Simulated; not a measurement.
# Electron bands of Y₂CF₂ MXene monolayer

Y₂CF₂ MXene monolayer, with a = 3.554 Å in the plane. The plot shows bands computed with PBE (a plane-wave cutoff of 420 eV and 18 × 18 × 1 k-points). Zero is the top of the valence band.

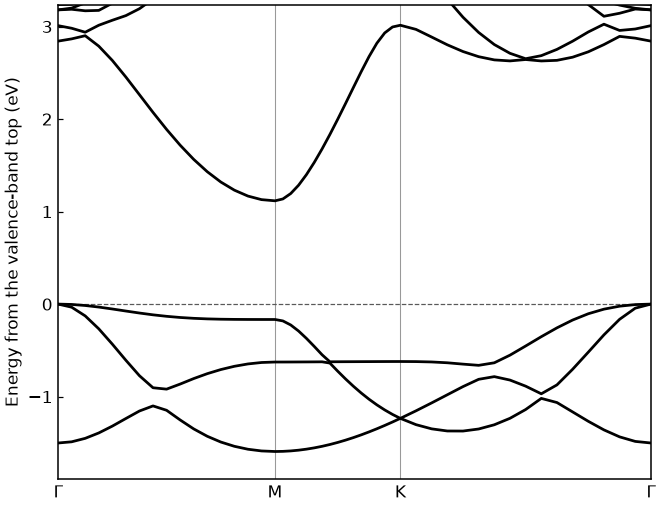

On the lines shown, the highest filled state is at Γ, the lowest empty one at M. The gap between them is 1.12 eV and indirect; the smallest vertical gap is 1.28 eV, at M. The top valence bands (3 of them) reach down to −1.6 eV. Gaps from PBE tend to fall short of measured ones, often by a third or more.

| point | highest filled (eV) | lowest empty (eV) | difference (eV) |
| --- | --- | --- | --- |
| Γ | 0.00 | 2.84 | 2.84 |
| M | −0.17 | 1.12 | 1.28 |
| K | −0.62 | 3.01 | 3.63 |

Measured cost: 10 s on 2 threads of Intel Xeon Platinum 8559C (Emerald Rapids), shared host (SCF, bands and DOS, PBE-D3(BJ), Y2CF2, 5 atoms, k-mesh 18×18×1, cutoff 420 eV).
